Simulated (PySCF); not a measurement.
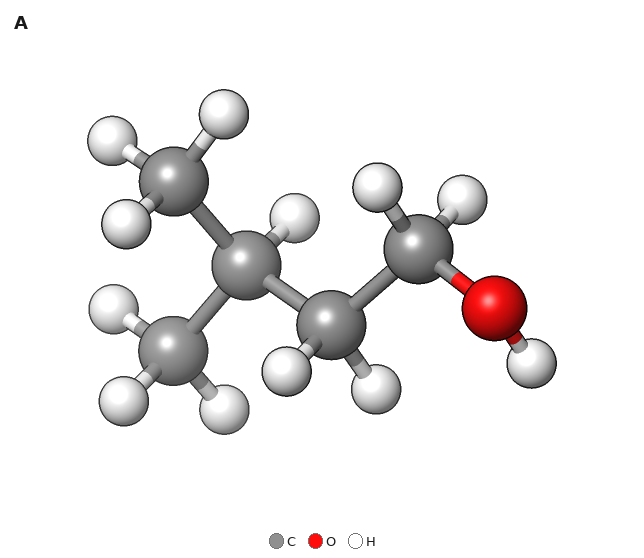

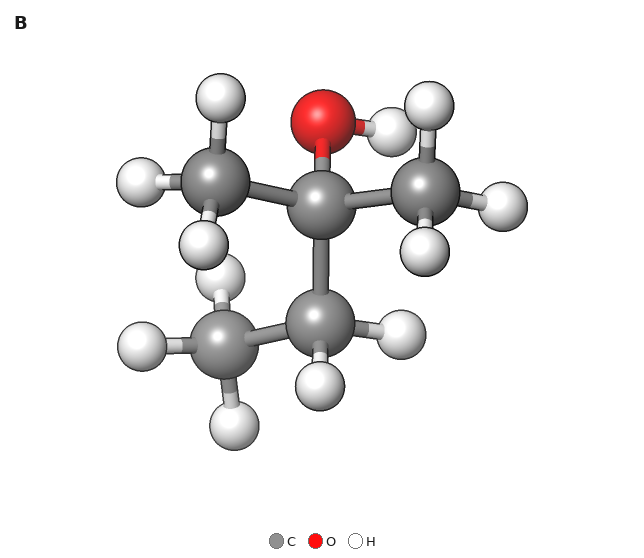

2 stationary structures of one formula. Geometries: PBE0-D3(BJ)/def2-SVP. Electronic energies: PBE0-D3(BJ)/def2-SVP (PySCF 2.14.0), without zero-point energy. No frequency run is at hand to confirm each as a minimum. Each is one conformer, not always the lowest.

How are they related?

Answer. They are constitutional isomers of C5H12O: A `CC(C)CCO`, B `CCC(C)(C)O`.

Rank them by energy, lowest first.

Answer. B is lowest; A lies 0.273 eV above it.

Of two timed runs behind this (PBE0-D3(BJ)/def2-SVP geometry optimisation; inputs of 18 atoms), the shorter took 80 s of wall time and the longer 90 s, on one thread (processor not recorded).
